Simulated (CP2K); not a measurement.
**CH4BNO (SMILES [H]/N=C/OB): AM1**

Aim: the vertical electron affinity of CH4BNO at AM1, from 2 runs. 

The calculation is run with CP2K 2026.2.

### 1 The system as given

CH4BNO: 8 atoms, total charge 0, spin state singlet. SMILES: `[H]/N=C/OB`. The coordinates come from a GFN2-xTB relaxation. This is one conformer, not always the lowest.

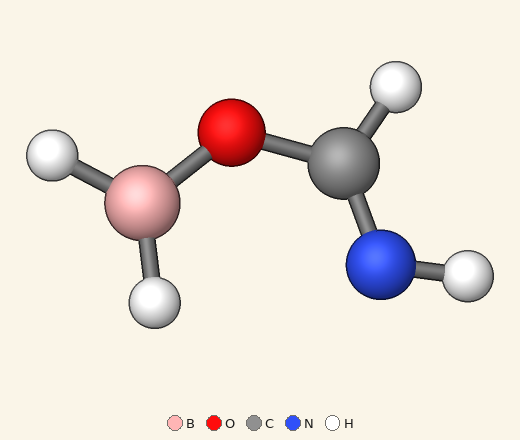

The structure, seen from a chosen angle (boron pink, oxygen red, carbon grey, nitrogen blue, hydrogen white).

### 2 A single-point energy at AM1

Contents of run.inp:

```
&GLOBAL
 PROJECT_NAME run
 RUN_TYPE ENERGY
 PRINT_LEVEL MEDIUM
&END GLOBAL
&FORCE_EVAL
 METHOD Quickstep
 &DFT
  &QS
   METHOD AM1
   EPS_DEFAULT 1.0E-10
   &SE
    &COULOMB
     CUTOFF [angstrom] 50
     RC_RANGE [angstrom] 0
    &END COULOMB
    &EXCHANGE
     CUTOFF [angstrom] 50
     RC_RANGE [angstrom] 0
    &END EXCHANGE
   &END SE
  &END QS
  &POISSON
   PERIODIC NONE
   POISSON_SOLVER ANALYTIC
  &END POISSON
  &SCF
   SCF_GUESS ATOMIC
   EPS_SCF 1.0E-06
   MAX_SCF 150
   ADDED_MOS 8
   &DIAGONALIZATION
    ALGORITHM STANDARD
   &END DIAGONALIZATION
   &MIXING
    METHOD DIRECT_P_MIXING
    ALPHA 0.4
   &END MIXING
  &END SCF
  &PRINT
   &MOMENTS
    PERIODIC F
    REFERENCE COM
    MAX_MOMENT 1
   &END MOMENTS
   &MO ON
    ENERGIES T
    OCCUPATION_NUMBERS T
    NDIGITS 6
    &EACH
     QS_SCF 0
    &END EACH
    ADD_LAST NUMERIC
   &END MO
   &HIRSHFELD OFF
   &END HIRSHFELD
  &END PRINT
 &END DFT
 &SUBSYS
  &CELL
   ABC 19.3 20.9 17.2
   PERIODIC NONE
  &END CELL
  &COORD
   UNIT bohr
   B     -1.2727116     2.5036226    -0.3771893
   O      0.8588049     1.3611886     0.4248482
   C      1.3160809    -1.1277886     0.4673860
   N     -0.2438692    -2.7608710    -0.2345528
   H     -3.0118455     1.3780828    -1.1595171
   H     -1.2214812     4.7095188    -0.2195673
   H      3.2319797    -1.4846822     1.2011099
   H      0.3430231    -4.5790710    -0.1025176
  &END COORD
  &TOPOLOGY
   &CENTER_COORDINATES
   &END CENTER_COORDINATES
  &END TOPOLOGY
 &END SUBSYS
&END FORCE_EVAL
```

Command:

```sh
$ OMP_NUM_THREADS=1 cp2k.psmp -i run.inp > run.out 2>&1
```

The program printed:

```text
CP2K| version string:                                       CP2K version 2026.2
[...]
 GLOBAL| Method name                                                        CP2K
[...]
 GLOBAL| Run type                                                         ENERGY
[...]
                             - Atoms:                                          8
[...]
                             - Spherical basis functions:                     20
[...]
 Number of electrons:                                                         22
[...]
     1 P_Mix/Diag. 0.40E+00    0.0     0.75615525       -22.3651040982 -2.24E+01
[...]
    18 DIIS/Diag.  0.69E-07    0.0     0.00000013       -28.6533850066 -3.16E-12
  *** SCF run converged in    18 steps ***
  Core-core repulsion energy [eV]:                           1326.92151354486441
  Core Hamiltonian energy [eV]:                             -1247.22440231921519
  Two-electron integral energy [eV]:                        -1718.79073885839625
  Electronic energy [eV]:                                   -2106.61977174841331
  Total energy [eV]:                                         -779.69825820354902
  Atomic reference energy [eV]:                               778.44132105626488
  Heat of formation [kcal/mol]:                               -28.98566150316501
[...]
 SE_DIPOLE| Moment [Debye]         -1.58828359       0.89723212      -0.56509374
 SE_DIPOLE| Derivative [a.u.]       0.00000000       0.00000000       0.00000000
 ENERGY| Total FORCE_EVAL ( QS ) energy [hartree]            -28.653385006572861
[...]
```

It took 1.2 s on 1 thread of Intel Xeon Platinum 8488C (Sapphire Rapids), shared host; peak memory 0.19 GiB.

### 3 The doublet anion

Contents of molecule.inp:

```
&GLOBAL
  PROJECT_NAME molecule
  RUN_TYPE ENERGY
  PRINT_LEVEL MEDIUM
&END

&FORCE_EVAL
  METHOD QUICKSTEP
  &DFT
    CHARGE -1
    MULTIPLICITY 2
    LSD T
    &QS
      METHOD AM1
      EPS_DEFAULT 1.0E-10
      &SE
        &COULOMB
          CUTOFF [angstrom] 50
          RC_RANGE [angstrom] 0
        &END
        &EXCHANGE
          CUTOFF [angstrom] 50
          RC_RANGE [angstrom] 0
        &END
      &END
    &END
    &POISSON
      PERIODIC NONE
      POISSON_SOLVER ANALYTIC
    &END
    &SCF
      SCF_GUESS ATOMIC
      EPS_SCF 1.0E-06
      MAX_SCF 40
      &OT
        MINIMIZER DIIS
        PRECONDITIONER FULL_ALL
      &END
      &OUTER_SCF
        EPS_SCF 1.0E-06
        MAX_SCF 10
      &END
    &END
    &PRINT
      &MOMENTS
        PERIODIC F
        REFERENCE COM
        MAX_MOMENT 1
      &END
      &MO_CUBES
        NLUMO 3
        NHOMO -1
        WRITE_CUBE F
      &END
      &HIRSHFELD OFF
      &END
    &END
  &END
  &SUBSYS
    &CELL
      ABC 19.3 20.9 17.2
      PERIODIC NONE
    &END
    &COORD
      UNIT bohr
      B     -1.2727116     2.5036226    -0.3771893
      O      0.8588049     1.3611886     0.4248482
      C      1.3160809    -1.1277886     0.4673860
      N     -0.2438692    -2.7608710    -0.2345528
      H     -3.0118455     1.3780828    -1.1595171
      H     -1.2214812     4.7095188    -0.2195673
      H      3.2319797    -1.4846822     1.2011099
      H      0.3430231    -4.5790710    -0.1025176
    &END
    &TOPOLOGY
      &CENTER_COORDINATES
      &END
    &END
  &END
&END
```

Command:

```sh
$ OMP_NUM_THREADS=1 cp2k.psmp -i molecule.inp -o molecule.out
```

The program printed:

```text
CP2K| version string:                                       CP2K version 2026.2
[...]
 GLOBAL| Method name                                                        CP2K
[...]
 GLOBAL| Run type                                                         ENERGY
[...]
                             - Atoms:                                          8
[...]
                             - Spherical basis functions:                     20
[...]
 Number of electrons:                                                         12
[...]
     1 OT DIIS     0.15E+00    0.0     0.20808543       -24.0542740880 -2.41E+01
[...]
    18 OT DIIS     0.15E+00    0.0     0.00000048       -28.6286151965 -3.59E-10
  *** SCF run converged in    18 steps ***
  Core-core repulsion energy [eV]:                           1326.92151354486441
  Core Hamiltonian energy [eV]:                             -1274.50709376648001
  Two-electron integral energy [eV]:                        -1662.87731434387456
  Electronic energy [eV]:                                   -2105.94575093841695
  Total energy [eV]:                                         -779.02423739355288
  Atomic reference energy [eV]:                               778.44132105626488
  Heat of formation [kcal/mol]:                               -13.44237114306218
[...]
 SE_DIPOLE| Moment [Debye]         -1.32624494      -1.24444153      -0.57842147
 SE_DIPOLE| Derivative [a.u.]       0.00000000       0.00000000       0.00000000
 *** WARNING in qs_scf_post_se.F:140 :: Printing of MO cube files not ***
 *** implemented for Semi-Empirical method.                           ***
 ENERGY| Total FORCE_EVAL ( QS ) energy [hartree]            -28.628615196498181
[...]
```

It took 1.8 s on 1 thread of Intel Xeon Platinum 8488C (Sapphire Rapids), shared host; peak memory 0.18 GiB.

### 4 Summary of results

Level: AM1.

| quantity | value |
| --- | --- |
| singlet CH4BNO: total energy | -28.65339 Eh |
| singlet CH4BNO: dipole moment | 1.91 D |
| singlet CH4BNO: HOMO energy | -10.96 eV |
| singlet CH4BNO: LUMO energy | 1.07 eV |
| singlet CH4BNO: HOMO–LUMO gap | 12.03 eV |
| singlet CH4BNO: heat of formation | -29.0 kcal/mol |
| doublet anion: total energy | -28.62862 Eh |
| doublet anion: heat of formation | -13.4 kcal/mol |
| vertical electron affinity (to the doublet anion) | -0.674 eV |

In words: The anion lies 0.67 eV (15.5 kcal/mol) above the neutral: the electron isn't bound at this level.
